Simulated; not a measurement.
# CsTlSe2: a trial structure relaxed

Aim: relax CsTlSe2 from this start, MAX phase (211) type (P6_3/mmc, No. 194), and see where it ends.

Method: DFT PBE, scalar-relativistic, plane waves, PAW.

## Step 1: The structure to begin with

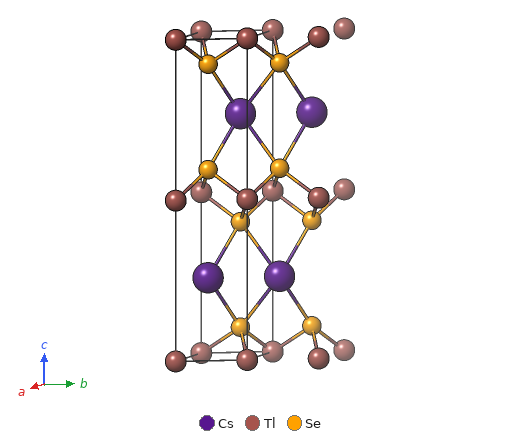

The starting structure, seen slightly off an axis (caesium purple, thallium brown, selenium orange). 1×2×1 cells are drawn. Atoms on the faces are drawn again on the opposite ones.

As a file:

```cif
data_structure
_symmetry_space_group_name_H-M 'P 1'
_symmetry_Int_Tables_number 1
_cell_length_a 3.9439
_cell_length_b 3.9439
_cell_length_c 17.6511
_cell_angle_alpha 90.000
_cell_angle_beta 90.000
_cell_angle_gamma 120.000
_cell_volume 237.77
loop_
_atom_site_label
_atom_site_type_symbol
_atom_site_fract_x
_atom_site_fract_y
_atom_site_fract_z
_atom_site_occupancy
Cs1 Cs 0.33333 0.66667 0.75000 1
Cs2 Cs 0.66667 0.33333 0.25000 1
Tl1 Tl 0.00000 0.00000 0.50000 1
Tl2 Tl 0.00000 0.00000 0.00000 1
Se1 Se 0.33333 0.66667 0.41400 1
Se2 Se 0.66667 0.33333 0.91400 1
Se3 Se 0.66667 0.33333 0.58600 1
Se4 Se 0.33333 0.66667 0.08600 1
```

## Step 2: Quick check of gap, pressure and forces

File input.yaml:

```yaml
crystal:
  lattice:
    - [3.9439066546, 0.0, 0.0]
    - [-1.9719533273, 3.415523353, 0.0]
    - [0.0, 0.0, 17.651050762]
  atoms:
    - { symbol: Cs, position: [0.3333333333, 0.6666666667, 0.75] }
    - { symbol: Cs, position: [0.6666666667, 0.3333333333, 0.25] }
    - { symbol: Tl, position: [0.0, 0.0, 0.5] }
    - { symbol: Tl, position: [0.0, 0.0, 0.0] }
    - { symbol: Se, position: [0.3333333333, 0.6666666667, 0.414] }
    - { symbol: Se, position: [0.6666666667, 0.3333333333, 0.914] }
    - { symbol: Se, position: [0.6666666667, 0.3333333333, 0.586] }
    - { symbol: Se, position: [0.3333333333, 0.6666666667, 0.086] }
basis:
  ecutwfc: 420
kpoints:
  mp_grid: { grid: [6, 6, 1] }
hamiltonian:
  xc: pbe
scf:
  occupations: { method: gaussian, width: 0.1 }
  lower_state_search: "off"
output:
  forces: true
  stress: true
  eigenvalues: true
```

The run is started by

```bash
> dft run input.yaml --threads 1 --pin off --max-ram 2560MiB --backend cpu --events-out ev --progress --plain --runs-dir out
```

The log of the run, shortened:

```text
Warning: RAYON_NUM_THREADS=1 ignored (pool sized by the plan → 1); use --threads N
[...]
Pseudopotentials: kind: paw
Pseudopotential: Cs, paw, valence charge 9, recommended cutoff 420 eV (normal), Cs.paw
Pseudopotential: Tl, paw, valence charge 13, recommended cutoff 420 eV (normal), Tl.paw
Pseudopotential: Se, paw, valence charge 16, recommended cutoff 420 eV (normal), Se.paw
Functional definition: PBE
[...]
Crystal: 8 atoms, lattice volume = 237.769 Å³
Basis set: ecut = 420 eV, 4751 PW (Γ), exchange–correlation on 54×54×240 points (8 copies of the dense FFT grid, shifted against one another)
Bands: 65, of which v1, the nominal top of the filled ones, is band 54 counted from 1 (53 counted from 0)
[...]
Entropy (-TS):   -0.000097 eV (-0.012 meV/atom)
Fermi energy:    8.688850 eV
[...]
--- Forces (eV/Å), atoms counted from 1 ---
  atom   1  Cs     0.00000000     0.00000000     0.00000000
  atom   2  Cs     0.00000000     0.00000000     0.00000000
  atom   3  Tl    -0.00000000    -0.00000000     0.00000000
  atom   4  Tl    -0.00000000    -0.00000000     0.00000000
  atom   5  Se     0.00000000    -0.00000000    -1.37265044
  atom   6  Se     0.00000000     0.00000000    -1.37265044
  atom   7  Se    -0.00000000     0.00000000     1.37265044
  atom   8  Se     0.00000000     0.00000000     1.37265044
[...]
--- Stress (GPa, compression-positive) ---
        8.867145       0.000000      -0.000000
        0.000000       8.867145      -0.000000
       -0.000000      -0.000000       2.355351
  P = ⅓ Tr σ = 6.6965 GPa (66.965 kbar)
--- Band table (eV; the first three rows and the last of 7) ---
[...]
```

Run time: 5 s. Hardware: 1 thread of Arm Neoverse V2, shared host; peak memory 0.5 GiB.

Read-out: pressure 6.7 GPa, largest force 1.37 eV/Å, gap on this mesh 0.42 eV. Stress or forces are large, so a loose relaxation on a coarse mesh comes first.

(Part 1 of 3 ends here.)
